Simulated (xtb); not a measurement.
**Frequency calculation of CH$_{7}$AsSSi$_{2}$ (part 1 of 2)**

The run: frequency calculation of CH$_{7}$AsSSi$_{2}$, SMILES C1[SiH2][AsH][SiH2]S1. Method and program: GFN2-xTB (xtb 6.7.1).

The geometry was optimised with GFN2-xTB.

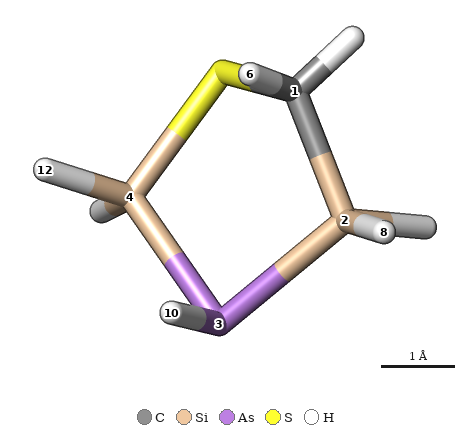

Figure 1. The structure as given in the input (stick view, seen at a tilt; atoms are numbered from 1 in the order of the input). Bond lengths as drawn: As–H 1.51 Å, As–Si 2.34 Å, C–H 1.09 Å, C–S 1.83 Å, C–Si 1.92 Å, H–Si 1.46 to 1.47 Å and S–Si 2.16 Å.

Input (struc.xyz):
```
12

C     -0.28641     0.58215     1.31514
Si    -0.69333     1.34340    -0.39896
As     0.23388    -0.07776    -2.00857
Si     0.47332    -1.79620    -0.43410
S     -0.57016    -1.22031     1.36315
H      0.75198     0.75718     1.59931
H     -0.91815     0.99304     2.09843
H     -0.15820     2.71172    -0.38902
H     -2.15628     1.39609    -0.52486
H      1.62984     0.43451    -1.75615
H     -0.17318    -3.05289    -0.80369
H      1.86671    -2.07095    -0.06067
```

File detailed.inp:
```
$chrg 0
$spin 0
$symmetry
   desy=0.3
$end
```

Run on 1 thread of Intel Xeon @ 2.70GHz, 189 GiB of memory available, shared host.

Run as:
```bash
xtb struc.xyz --hess --input detailed.inp --gfn 2 > run.log
```

Output:
```
* xtb version 6.7.1
   ID    Z sym.   atoms
    1    6 C      1
    2   14 Si     2, 4
    3   33 As     3
    4   16 S      5
    5    1 H      6-12

           -------------------------------------------------
          |                Calculation Setup                |
           -------------------------------------------------

          program call               : xtb struc.xyz --hess --input detailed.inp --gfn 2
          coordinate file            : struc.xyz
          omp threads                :                     1

           -------------------------------------------------
          |                 G F N 2 - x T B                 |
           -------------------------------------------------

      * Hamiltonian:
        H0-scaling (s, p, d)           1.850000    2.230000    2.230000
        zeta-weighting                 0.500000
      * Dispersion:
        s8                             2.700000
        a1                             0.520000
        a2                             5.000000
        s9                             5.000000
      * Repulsion:
        kExp                           1.500000    1.000000
        rExp                           1.000000
      * Coulomb:
        alpha                          2.000000
        third order                    shell-resolved
        anisotropic                    true
        a3                             3.000000
        a5                             4.000000
        cn-shift                       1.200000
        cn-exp                         4.000000
        max-rad                        5.000000

          ...................................................
          :                      SETUP                      :
          :.................................................:
          :  # basis functions                  51          :
          :  # atomic orbitals                  47          :
          :  # shells                           21          :
          :  # electrons                        30          :
          :  max. iterations                   250          :
          :  Hamiltonian                  GFN2-xTB          :
          :  restarted?                      false          :
          :  GBSA solvation                  false          :
          :  PC potential                    false          :
          :  electronic temp.          300.0000000     K    :
          :  accuracy                    1.0000000          :
          :  -> integral cutoff          0.2500000E+02      :
          :  -> integral neglect         0.1000000E-07      :
          :  -> SCF convergence          0.1000000E-05 Eh   :
          :  -> wf. convergence          0.1000000E-03 e    :
          :  Broyden damping             0.4000000          :
          :  net charge                          0          :
          :  unpaired electrons                  0          :
          ...................................................

 iter      E             dE          RMSdq      gap      omega  full diag
   1    -14.6292017 -0.146292E+02  0.101E+01    4.47       0.0  T
   2    -14.8214570 -0.192255E+00  0.626E+00    3.38       1.0  T
   3    -14.9122696 -0.908126E-01  0.301E+00    3.90       1.0  T
   4    -14.9143415 -0.207190E-02  0.117E+00    3.65       1.0  T
   5    -14.9163444 -0.200294E-02  0.852E-01    3.76       1.0  T
   6    -14.9165967 -0.252298E-03  0.357E-01    3.78       1.0  T
   7    -14.9166001 -0.338805E-05  0.186E-01    3.72       1.0  T
   8    -14.9167037 -0.103620E-03  0.102E-01    3.74       1.0  T
   9    -14.9167020  0.176854E-05  0.639E-02    3.75       1.0  T
  10    -14.9167106 -0.862879E-05  0.245E-02    3.74       1.2  T
  11    -14.9167109 -0.282754E-06  0.510E-03    3.74       5.7  T
  12    -14.9167109 -0.144511E-07  0.247E-03    3.74      11.7  T
  13    -14.9167109 -0.287753E-08  0.120E-03    3.74      24.0  T
  14    -14.9167109 -0.754698E-09  0.383E-04    3.74      75.4  T
  15    -14.9167109  0.291660E-10  0.245E-04    3.74     117.8  T

   *** convergence criteria satisfied after 15 iterations ***

         #    Occupation            Energy/Eh            Energy/eV
      -------------------------------------------------------------
         1        2.0000           -0.7538427             -20.5131
       ...           ...                  ...                  ...
         9        2.0000           -0.4444732             -12.0947
        10        2.0000           -0.4369729             -11.8906
        11        2.0000           -0.4338695             -11.8062
        12        2.0000           -0.4022813             -10.9466
        13        2.0000           -0.3920176             -10.6673
        14        2.0000           -0.3797433             -10.3333
        15        2.0000           -0.3575462              -9.7293 (HOMO)
        16                         -0.2201541              -5.9907 (LUMO)
        17                         -0.2172459              -5.9116
        18                         -0.1984455              -5.4000
        19                         -0.1887432              -5.1360
        20                         -0.1851768              -5.0389
       ...                                ...                  ...
        47                          1.4163594              38.5411
      -------------------------------------------------------------
                  HL-Gap            0.1373921 Eh            3.7386 eV
             Fermi-level           -0.2888501 Eh           -7.8600 eV

 SCC (total)                   0 d,  0 h,  0 min,  0.026 sec
 SCC setup                      ...        0 min,  0.000 sec (  0.609%)
 Dispersion                     ...        0 min,  0.000 sec (  0.304%)
 classical contributions        ...        0 min,  0.000 sec (  0.109%)
 integral evaluation            ...        0 min,  0.005 sec ( 17.588%)
 iterations                     ...        0 min,  0.013 sec ( 50.985%)
 molecular gradient             ...        0 min,  0.008 sec ( 29.480%)
 printout                       ...        0 min,  0.000 sec (  0.677%)

         :::::::::::::::::::::::::::::::::::::::::::::::::::::
         ::                     SUMMARY                     ::
         :::::::::::::::::::::::::::::::::::::::::::::::::::::
         :: total energy             -14.808369495964 Eh    ::
         :: gradient norm              0.000117333627 Eh/a0 ::
         :: HOMO-LUMO gap              3.738629232697 eV    ::
         ::.................................................::
         :: SCC energy               -14.916689064223 Eh    ::
         :: -> isotropic ES            0.032230800036 Eh    ::
         :: -> anisotropic ES         -0.000963007024 Eh    ::
         :: -> anisotropic XC          0.004572993885 Eh    ::
         :: -> dispersion             -0.012112876420 Eh    ::
         :: repulsion energy           0.108319568259 Eh    ::
         :: add. restraining           0.000000000000 Eh    ::
         :: total charge              -0.000000000000 e     ::
         :::::::::::::::::::::::::::::::::::::::::::::::::::::

           -------------------------------------------------
          |                Numerical Hessian                |
           -------------------------------------------------
step length          :   0.00500
SCC accuracy         :   0.30000
Hessian scale factor :   1.00000
frozen atoms in %    :   0.00000    0
RMS gradient         :   0.00012
estimated CPU  time      0.02 min

writing file <hessian>.

 projected vibrational frequencies (cm⁻¹)
eigval :       -0.00    -0.00     0.00     0.00     0.00     0.00
eigval :       32.33   112.71   178.21   255.64   340.31   347.74
eigval :      389.63   394.12   486.23   531.28   560.21   588.14
eigval :      624.10   642.20   664.41   696.61   733.03   763.93
eigval :      771.44   784.57  1060.14  1158.60  1442.74  1852.64
eigval :     2193.35  2197.34  2204.92  2269.58  2950.20  3010.78
           -------------------------------------------------
          |                Property Printout                |
           -------------------------------------------------

    * Orbital Energies and Occupations

         #    Occupation            Energy/Eh            Energy/eV
      -------------------------------------------------------------
         1        2.0000           -0.7538432             -20.5131
       ...           ...                  ...                  ...
         3        2.0000           -0.6750463             -18.3689
         4        2.0000           -0.5862939             -15.9539
         5        2.0000           -0.5708839             -15.5345
         6        2.0000           -0.4928269             -13.4105
         7        2.0000           -0.4675114             -12.7216
         8        2.0000           -0.4544718             -12.3668
         9        2.0000           -0.4444735             -12.0947
        10        2.0000           -0.4369730             -11.8906
        11        2.0000           -0.4338694             -11.8062
        12        2.0000           -0.4022814             -10.9466
        13        2.0000           -0.3920171             -10.6673
        14        2.0000           -0.3797424             -10.3333
        15        2.0000           -0.3575462              -9.7293 (HOMO)
        16                         -0.2201542              -5.9907 (LUMO)
        17                         -0.2172459              -5.9116
        18                         -0.1984459              -5.4000
        19                         -0.1887439              -5.1360
        20                         -0.1851771              -5.0389
        21                         -0.1662325              -4.5234
        22                         -0.1565411              -4.2597
        23                         -0.1324810              -3.6050
        24                         -0.1185245              -3.2252
        25                         -0.0949185              -2.5829
        26                         -0.0656731              -1.7871
       ...                                ...                  ...
        47                          1.4163601              38.5411
      -------------------------------------------------------------
                  HL-Gap            0.1373919 Eh            3.7386 eV
             Fermi-level           -0.2888502 Eh           -7.8600 eV

     #   Z          covCN         q      C6AA      α(0)
     1   6 C        3.691    -0.103    22.672     6.814
     2  14 Si       3.712     0.440    98.593    19.013
     3  33 As       2.821    -0.062   216.148    26.947
     4  14 Si       3.648     0.465    98.392    19.019
     5  16 S        1.915    -0.395   158.502    21.190
     6   1 H        0.925     0.018     2.769     2.602
     7   1 H        0.925     0.033     2.542     2.493
     8   1 H        0.917    -0.094     5.369     3.624
     9   1 H        0.917    -0.086     5.112     3.536
    10   1 H        0.971    -0.041     3.878     3.078
    11   1 H        0.919    -0.094     5.350     3.617
    12   1 H        0.917    -0.080     4.918     3.468
```
